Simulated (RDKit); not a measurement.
# C5H12S (3-methyl-2-butanethiol) at 3 levels

We compute a comparison of 3 runs (MMFF94, UFF, extended Hückel) of C5H12S (3-methyl-2-butanethiol). 

Program for the calculation: RDKit 2026.09.1.

## Step 1: The molecule

C5H12S has 18 atoms, charge 0, and is taken as a singlet. As SMILES, `CC(C)C(C)S`. The coordinates come from a GFN2-xTB relaxation. This is one conformer, not always the lowest.

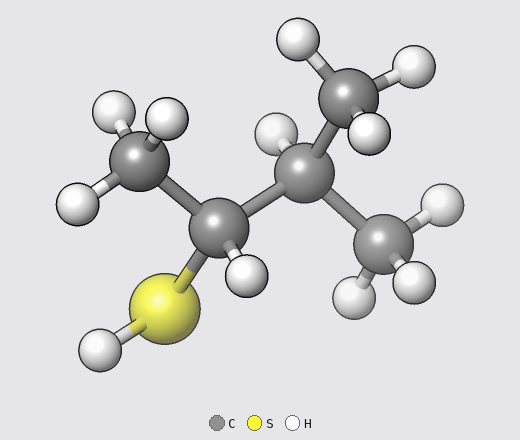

The structure, seen from a chosen angle (carbon grey, sulfur yellow, hydrogen white).

## Step 2: The energy at MMFF94 (run 1)

File mol.sdf:

```

     RDKit          3D

 18 17  0  0  0  0  0  0  0  0999 V2000
    0.2002   -0.9248    1.4689 C   0  0  0  0  0  0  0  0  0  0  0  0
    0.6531   -0.0574    0.2943 C   0  0  0  0  0  0  0  0  0  0  0  0
    1.7204   -0.8029   -0.5059 C   0  0  0  0  0  0  0  0  0  0  0  0
   -0.5281    0.3239   -0.6044 C   0  0  1  0  0  0  0  0  0  0  0  0
   -1.6688    1.0040    0.1362 C   0  0  0  0  0  0  0  0  0  0  0  0
    0.0980    1.4734   -1.9118 S   0  0  0  0  0  0  0  0  0  0  0  0
   -0.4331   -0.3707    2.1559 H   0  0  0  0  0  0  0  0  0  0  0  0
   -0.3470   -1.7945    1.1101 H   0  0  0  0  0  0  0  0  0  0  0  0
    1.0698   -1.2730    2.0211 H   0  0  0  0  0  0  0  0  0  0  0  0
    1.0909    0.8678    0.6863 H   0  0  0  0  0  0  0  0  0  0  0  0
    1.3195   -1.7395   -0.8889 H   0  0  0  0  0  0  0  0  0  0  0  0
    2.5764   -1.0270    0.1259 H   0  0  0  0  0  0  0  0  0  0  0  0
    2.0639   -0.2048   -1.3459 H   0  0  0  0  0  0  0  0  0  0  0  0
   -0.8916   -0.5645   -1.1296 H   0  0  0  0  0  0  0  0  0  0  0  0
   -2.1373    0.3146    0.8339 H   0  0  0  0  0  0  0  0  0  0  0  0
   -2.4306    1.3428   -0.5640 H   0  0  0  0  0  0  0  0  0  0  0  0
   -1.2987    1.8676    0.6848 H   0  0  0  0  0  0  0  0  0  0  0  0
   -1.0570    1.5651   -2.5670 H   0  0  0  0  0  0  0  0  0  0  0  0
  2  1  1  0
  3  2  1  0
  4  2  1  0
  5  4  1  0
  6  4  1  0
  7  1  1  0
  8  1  1  0
  9  1  1  0
 10  2  1  0
 11  3  1  0
 12  3  1  0
 13  3  1  0
  4 14  1  6
 15  5  1  0
 16  5  1  0
 17  5  1  0
 18  6  1  0
M  END
$$$$
```

File run.py:

```python
# MMFF94 energy with RDKit
import json
import numpy as np
from rdkit import Chem
from rdkit.Chem import AllChem

m = Chem.MolFromMolFile("mol.sdf", removeHs=False)
symbols = [a.GetSymbol() for a in m.GetAtoms()]
start = m.GetConformer().GetPositions().copy()

props = AllChem.MMFFGetMoleculeProperties(m, mmffVariant="MMFF94")
ff = AllChem.MMFFGetMoleculeForceField(m, props)
e = ff.CalcEnergy()
g = np.array(ff.CalcGrad()).reshape(-1, 3)
print(f"MMFF94 energy {e:.5f} kcal/mol, gradient norm {np.linalg.norm(g):.4f} kcal/mol/angstrom")
print("atom  type  charge   gradient")
for i, a in enumerate(symbols):
    print(f"{a:<2}{i + 1:<3} {props.GetMMFFAtomType(i):4d} {props.GetMMFFPartialCharge(i):8.4f}  " + " ".join(f"{c:9.4f}" for c in g[i]))
names = ["Bond", "Angle", "StretchBend", "Oop", "Torsion", "VdW", "Ele"]
terms = []
for name in names:
    for other in names:
        getattr(props, f"SetMMFF{other}Term")(other == name)
    terms.append(AllChem.MMFFGetMoleculeForceField(m, props).CalcEnergy())
    print(f"{name:<12} {terms[-1]:11.5f} kcal/mol")
json.dump(dict(symbols=symbols, start=start.tolist(), energy=e, gradient=g.tolist(), charges_other=[props.GetMMFFPartialCharge(i) for i in range(len(symbols))], atom_types=[str(props.GetMMFFAtomType(i)) for i in range(len(symbols))], energy_term_names=names, energy_terms=terms), open("results.json", "w"))
```

On the command line:

```sh
$ python run.py
```

The program printed:

```text
MMFF94 energy 11.27431 kcal/mol, gradient norm 29.7656 kcal/mol/angstrom
atom  type  charge   gradient
C 1      1   0.0000    -6.4649   -1.4392    5.4246
C 2      1   0.0000     3.6878   -1.8411   -0.9970
C 3      1   0.0000     1.9003    0.3170   -5.7975
C 4      1   0.2300    -5.8055   -3.3283   10.9268
C 5      1   0.0000    -5.9233    0.1517    6.7657
S 6     15  -0.4100     7.9887   -4.0142   -1.7726
H 7      5   0.0000     2.3839   -2.1893   -4.0504
H 8      5   0.0000     2.7328    4.4517   -0.4102
H 9      5   0.0000    -2.6518    2.3509   -5.2231
H 10     5   0.0000    -3.4370    1.5111   -4.7835
H 11     5   0.0000    -0.3637    4.7265    2.8005
H 12     5   0.0000    -5.0251    1.6014   -1.7949
H 13     5   0.0000    -8.1633    2.6146    2.3206
H 14     5   0.0000     3.8874    0.4654   -0.6640
H 15     5   0.0000     4.2038    1.1860   -3.1569
H 16     5   0.0000     5.4547   -0.9861    0.8828
H 17     5   0.0000     1.2803   -4.2110   -4.7961
H 18    71   0.1800     4.3151   -1.3670    4.3253
Bond             0.98004 kcal/mol
Angle            0.87185 kcal/mol
StretchBend     -0.00288 kcal/mol
Oop              0.00000 kcal/mol
Torsion         -3.05347 kcal/mol
VdW             12.47877 kcal/mol
Ele              0.00000 kcal/mol
```

Wall time 0.2 s (1 thread of AMD EPYC 7R43 (Zen 3), shared host).

## Step 3: A single-point energy at UFF (run 2)

File mol.xyz:

```xyz
18

C      0.200170    -0.924780     1.468940
C      0.653110    -0.057450     0.294280
C      1.720450    -0.802890    -0.505870
C     -0.528130     0.323860    -0.604400
C     -1.668750     1.004040     0.136200
S      0.097980     1.473450    -1.911830
H     -0.433100    -0.370700     2.155950
H     -0.346990    -1.794510     1.110080
H      1.069750    -1.272990     2.021100
H      1.090860     0.867820     0.686260
H      1.319520    -1.739460    -0.888860
H      2.576420    -1.027020     0.125860
H      2.063860    -0.204820    -1.345900
H     -0.891590    -0.564520    -1.129560
H     -2.137280     0.314560     0.833940
H     -2.430560     1.342760    -0.563960
H     -1.298720     1.867560     0.684750
H     -1.057020     1.565090    -2.566970
```

File run.py:

```python
# UFF energy with RDKit
import json
import numpy as np
from rdkit import Chem
from rdkit.Chem import AllChem
from rdkit.Chem import rdDetermineBonds

mol = Chem.MolFromXYZFile("mol.xyz")
rdDetermineBonds.DetermineBonds(mol, charge=0)
print("perceived SMILES:", Chem.MolToSmiles(Chem.RemoveHs(mol)))
symbols = [a.GetSymbol() for a in mol.GetAtoms()]
start = mol.GetConformer().GetPositions().copy()

ff = AllChem.UFFGetMoleculeForceField(mol)
e = ff.CalcEnergy()
g = np.array(ff.CalcGrad()).reshape(-1, 3)
print(f"UFF energy {e:.5f} kcal/mol, gradient norm {np.linalg.norm(g):.4f} kcal/mol/angstrom")
json.dump(dict(symbols=symbols, start=start.tolist(), energy=e, gradient=g.tolist()), open("results.json", "w"))
```

On the command line:

```sh
$ python run.py
```

The program printed:

```text
perceived SMILES: CC(C)[C@@H](C)S
UFF energy 12.37143 kcal/mol, gradient norm 80.8189 kcal/mol/angstrom
```

Run time: 0.18 s. Hardware: 1 thread of AMD EPYC 7R43 (Zen 3), shared host.

## Step 4: The charge distribution at extended Hückel (run 3)

mol.xyz is that of step 3.

File job.py:

```python
# eht eht with RDKit
import json
import numpy as np
from rdkit import Chem
from rdkit.Chem import AllChem
from rdkit.Chem import rdDetermineBonds
from rdkit.Chem import rdEHTTools

molecule = Chem.MolFromXYZFile("mol.xyz")
symbols = [a.GetSymbol() for a in molecule.GetAtoms()]
start = molecule.GetConformer().GetPositions().copy()

ok, res = rdEHTTools.RunMol(molecule, keepOverlapAndHamiltonianMatrices=True)
if not ok:
    raise RuntimeError("the extended Hueckel run failed")
eps = np.array(res.GetOrbitalEnergies())
nel = res.numElectrons
homo = (nel + 1) // 2 - 1
print(f"{res.numOrbitals} orbitals, {nel} valence electrons, sum of one-electron energies {res.totalEnergy:.4f} eV")
for i in range(max(0, homo - 3), min(len(eps), homo + 4)):
    print(f"{i + 1:4d} {eps[i]:10.4f} eV", "(HOMO)" if i == homo else "(LUMO)" if i == homo + 1 else "")
q = np.array(res.GetAtomicCharges())
print("Mulliken charges:", " ".join(f"{a}{i + 1}={c:+.3f}" for i, (a, c) in enumerate(zip(symbols, q))))
op = res.GetReducedOverlapPopulationMatrix()
pairs = [(k, i, op[i * (i + 1) // 2 + k]) for i in range(len(symbols)) for k in range(i) if abs(op[i * (i + 1) // 2 + k]) > 0.1]
print("reduced overlap populations above 0.1")
for k, i, p in pairs:
    print(f"  {symbols[k]}{k + 1}-{symbols[i]}{i + 1} {p:7.3f}")
json.dump(dict(symbols=symbols, start=start.tolist(), energy=res.totalEnergy * 23.060548, homo=eps[homo], lumo=eps[homo + 1] if homo + 1 < len(eps) else None, orbital_energies=eps.round(4).tolist(), charges_mulliken=q.tolist(), bond_orders=[[k + 1, i + 1, round(p, 4)] for k, i, p in pairs], nel=nel), open("results.json", "w"))
```

On the command line:

```sh
$ python job.py
```

The program printed:

```text
36 orbitals, 38 valence electrons, sum of one-electron energies -655.6263 eV
  16   -13.4657 eV
  17   -13.1573 eV
  18   -12.1362 eV
  19   -10.6830 eV (HOMO)
  20    -1.7763 eV (LUMO)
  21     1.5936 eV
  22     1.7774 eV
Mulliken charges: C1=-0.082 C2=+0.046 C3=-0.084 C4=-0.003 C5=-0.084 S6=+0.060 H7=+0.021 H8=+0.021 H9=+0.018 H10=+0.003 H11=+0.021 H12=+0.019 H13=+0.021 H14=+0.003 H15=+0.022 H16=+0.019 H17=+0.021 H18=-0.041
reduced overlap populations above 0.1
  C1-C2   0.756
  C2-C3   0.758
  C2-C4   0.769
  C4-C5   0.770
  C4-S6   0.642
  C1-H7   0.796
  C1-H8   0.794
  C1-H9   0.795
  C2-H10   0.803
  C3-H11   0.795
  C3-H12   0.794
  C3-H13   0.795
  C4-H14   0.806
  C5-H15   0.793
  C5-H16   0.793
  C5-H17   0.794
  S6-H18   0.732
```

Run time: 0.2 s. Hardware: 1 thread of AMD EPYC 7R43 (Zen 3), shared host.

Atomic charges (e):

```tsv
atom	Mulliken
C1	-0.082
C2	+0.046
C3	-0.084
C4	-0.003
C5	-0.084
S6	+0.060
H7	+0.021
H8	+0.021
H9	+0.018
H10	+0.003
H11	+0.021
H12	+0.019
H13	+0.021
H14	+0.003
H15	+0.022
H16	+0.019
H17	+0.021
H18	-0.041
```

## Step 5: All runs side by side

```tsv
run	level	task	energy (Eh)	largest force (eV/Å)	wall time
1	MMFF94	energy	0.017967	0.556	0.2 s
2	UFF	energy	0.019715	1.732	0.18 s
3	extended Hückel	properties	-24.093822	–	0.2 s
```

## Step 6: Outcome

```
                      quantity         value
run 3: sum of orbital energies  -24.09382 Eh
            run 3: HOMO energy     -10.68 eV
            run 3: LUMO energy      -1.78 eV
          run 3: HOMO–LUMO gap       8.91 eV
```

In words: Force-field and semi-empirical energies have zeros of their own, so their totals don't compare. All runs together took 0.58 s, the longest 0.2 s.
